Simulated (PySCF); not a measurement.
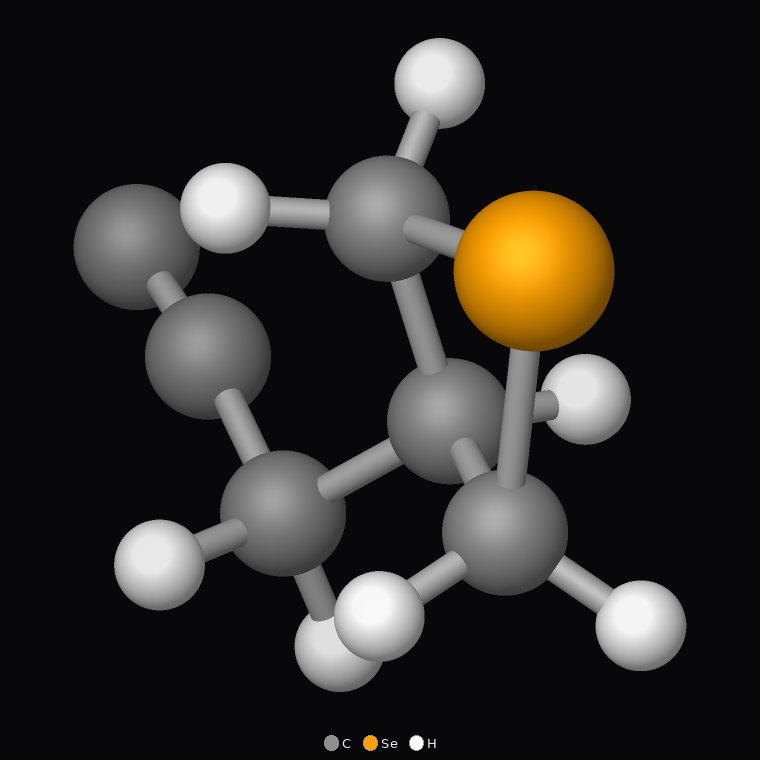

The species has charge −1 and is a spin singlet. Computed geometry: GFN2-xTB optimisation. No frequency run is at hand to confirm it as a minimum. Properties computed with B3LYP/pcJ-1 (pcSseg-1 on Se), gas phase (PySCF 2.14.0).

Computed properties:

The species is C₆H₇Se⁻ (`[C-]#CCC1C[Se]C1`).
- HOMO energy (Kohn–Sham orbital): −0.51 eV

The geometry is semi-empirical. Around Se such bond lengths and angles can be off by a tenth of an ångström or more and by several degrees, and values that hang on the shape move with them.

The PySCF run behind this (14 atoms in its input) took 2.7 min of wall time on one thread of Intel Xeon at 2.7 GHz, with a peak memory of 1.2 GiB. The host was shared, so the time is rough.
